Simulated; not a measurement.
**Computed against measured: atomisation enthalpy at 298 K**

8 molecules of light elements (H to F); the atomisation enthalpy at 298 K in kJ/mol, computed less measured. Shapes, held fixed at every level: PBE0-D4/def2-TZVP. Flexible molecules stand in one conformer, not always the lowest. Thermal terms are harmonic and unscaled (PBE0-D4/def2-TZVP); the spin-orbit lowering of the free atoms is taken from their spectra. Programs: an electronic-structure code. Measured values: Active Thermochemical Tables, CRC Handbook of Chemistry and Physics, NIST-JANAF tables.

Levels: A = HF/def2-TZVPP; B = PBE0-D4/def2-TZVPP; C = CCSD(T)/CBS estimate.

| molecule | from tabulated heats | A | B | C |
| --- | --- | --- | --- | --- |
| C2N2 (bisisocyanide) | 1766 | -837 | +37 | -18 |
| NF3 (nitrogen trifluoride) | 843 | -702 | +16 | -3 |
| CHF3 (trifluoromethane) | 1869 | -612 | +3 | -1 |
| C3H5N (isocyanoethane) | 3571 | -1048 | +15 | -19 |
| C4H6 (2-butyne) | 4030 | -1054 | +31 | -16 |
| C4H6 (cyclobutene) | 4019 | -1075 | +42 | -17 |
| C4H7NO (2-methyloxazoline) | 5246 | -1596 | +50 | -19 |
| C6H10 (3-methylcyclopentene) | 6474 | -1668 | +64 | -18 |

**Question.** Sum up the errors.

**Answer.** 
```
               level                   kind  mean error  mean absolute error  worst case
       HF/def2-TZVPP           Hartree–Fock     -1074.0               1074.0       C6H10
  PBE0-D4/def2-TZVPP          global hybrid       +32.2                 32.2       C6H10
CCSD(T)/CBS estimate  coupled cluster or CI       -13.9                 13.9       C3H5N
```

On this set CCSD(T)/CBS estimate has the smallest mean absolute error and HF/def2-TZVPP the largest. HF/def2-TZVPP is too low in 8 of 8; PBE0-D4/def2-TZVPP is too high in 8 of 8; CCSD(T)/CBS estimate is too low in 8 of 8. Heats of the atoms come from ATcT where it has them. The levels differ in basis as well as in method. For HF/def2-TZVPP the error tends to grow with the atomisation enthalpy. Hartree–Fock lacks correlation and underbinds. The CBS estimate extrapolates MP2 from def2-TZVPP and def2-QZVPP and adds CCSD(T) − MP2 in the triple-zeta set or, for some species, extrapolates the CCSD(T) correlation energy itself, cores frozen. The set is small.

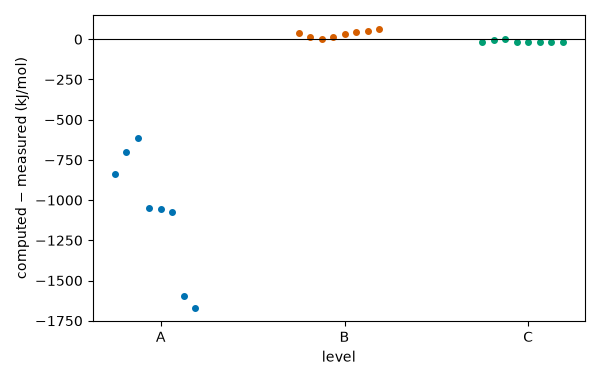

Errors of each level, one point a molecule.

Wall times with 4 to 16 atoms in the input, where recorded: PBE0-D4/def2-TZVPP single point (8 runs), 0.5 to 3.2 s each on 2 to 4 threads, plus one NVIDIA H100 GPU for one of the runs; CCSD(T)/def2-TZVPP single point (8 runs), 1.8 s to 5 min each on 2 to 4 threads, plus one NVIDIA H100 GPU for one of the runs; PBE0-D4/def2-TZVP vibrational analysis (8 runs), 6.5 s to 3.5 min each on 2 to 4 threads, plus one NVIDIA H100 GPU for one of the runs. They ran on 2 to 4 threads of various AMD EPYC and Arm Neoverse processors (where recorded), plus one NVIDIA H100 GPU for 3 of the runs. The times give a sense of scale, and aren't a controlled comparison. Some hosts and some GPUs were shared with other jobs. The program was a development build.
